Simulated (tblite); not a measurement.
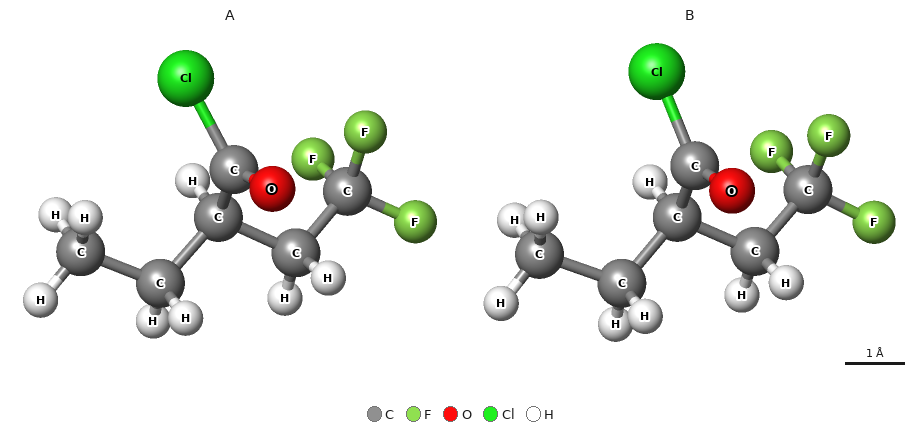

Two geometries of C$_{6}$H$_{8}$ClF$_{3}$O, drawn at one scale. One is the start of a relaxation, the other its converged end. A ball-and-stick model, seen from a free direction.

All numbers below come from tblite 0.8.0, GFN2-xTB geometry optimisation, gas phase. 

Q: Which geometry has the lower energy?

A: Structure A is the relaxed one. The largest move after the best rigid fit is that of the Cl atom, 0.27 Å. By element the largest moves are Cl 0.27 Å, F 0.17 Å, H 0.12 Å, C 0.07 Å, O 0.03 Å. Among the contacts that change: C–O 1.227 → 1.185 Å, C–H 1.112 → 1.091 Å, C–C 1.530 → 1.511 Å, C–Cl 1.738 → 1.757 Å. Bond angles that change, for instance: O–C–Cl 125.7° → 120.6°, C–C–O 121.3° → 126.3°, H–C–H 106.3° → 109.3°. The energy falls by 0.166 eV in 74 geometry steps. The run took 0.66 s on 1 thread of Arm Neoverse V1 (shared host).
